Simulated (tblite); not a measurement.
```xyz
9
charge -1, multiplicity 2
B     1.6518    0.0752   -0.0300
C     0.1957    0.1982   -0.0148
C    -0.9938    0.9041    0.0311
C    -1.0961   -0.5675   -0.1722
H     2.2024   -0.9886   -0.1748
H     2.3697    1.0336    0.1156
H    -1.4879    1.5554    0.7393
H    -1.4119   -1.2552    0.6323
H    -1.4165   -0.9493   -1.1518
```

Work out the structure from the coordinates.

It has 9 atoms: 3 carbon, 5 hydrogen and 1 boron (C₃H₅B⁻). As SMILES it reads `B[C-]1[CH]C1`. Independent rings (smallest set): 1 of 3 members. Among its groups: B–H bond. This geometry has C1 symmetry. It is an open-shell species. Coordination, clear cases only: 1 B trigonal planar.

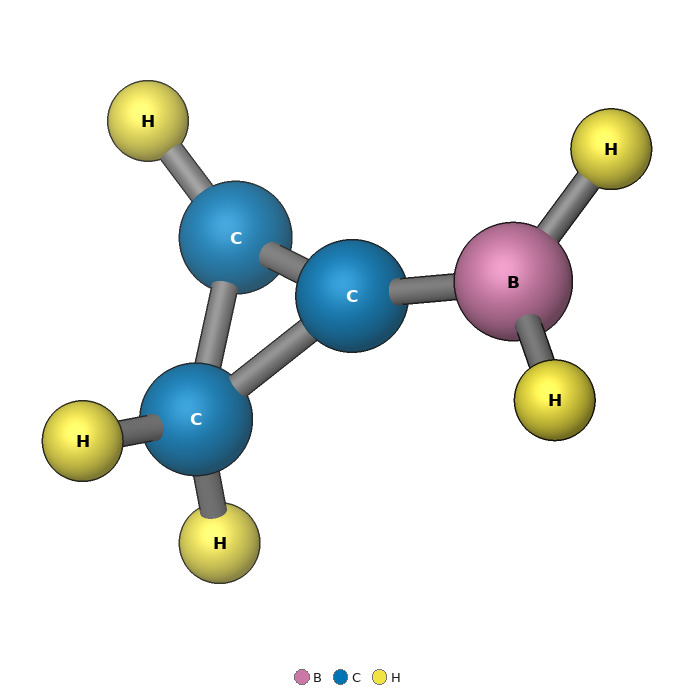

Figure made from data computed with tblite.

Run time: the GFN2-xTB harmonic vibrations run behind this (9 atoms in its input) took 0.11 s of wall time on one thread of Arm Neoverse V1, with a peak memory of 0.17 GiB. The host was shared with other jobs, which can slow a run.
